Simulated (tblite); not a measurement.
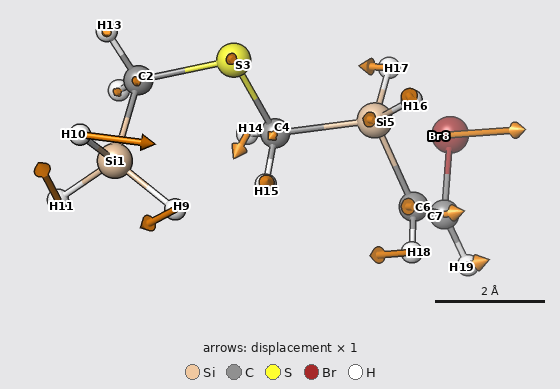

This is a relaxation of C4H11BrSSi2. The starting structure is drawn; orange arrows show the displacements, at their true length. The two geometries are superimposed by the best rigid fit.

Style: ball-and-stick. Shown at a tilt.

Level of theory: tblite, GFN2-xTB geometry optimisation, gas phase. 

### Which element moves most?

Bromine: up to 1.94 Å, against 1.43 Å for hydrogen.

### Describe the change and its energy.

The energy falls by 0.567 eV in 177 geometry steps. The Br atom moves most after the best rigid fit: 1.94 Å. By element the largest moves are Br 1.94 Å, H 1.43 Å, C 0.48 Å, Si 0.40 Å, S 0.25 Å. Among the contacts that change: C–Si 1.859 → 1.906 Å, C–Si 1.842 → 1.887 Å, C–H 1.130 → 1.089 Å, Br–C 1.923 → 1.889 Å. Bond angles that change, for instance: S–C–H 110.5° → 103.9°, H–Si–H 106.3° → 112.1°, Si–C–H 107.5° → 112.9°. Among other motions, groups turn about C–Si by about 65°, C–Si by about 55°.

The GFN2-xTB geometry optimisation behind this (19 atoms in its input) took 3.6 s (wall time) on one thread of Arm Neoverse N1, with a peak memory of 0.18 GiB. The host was shared, so the time is rough.
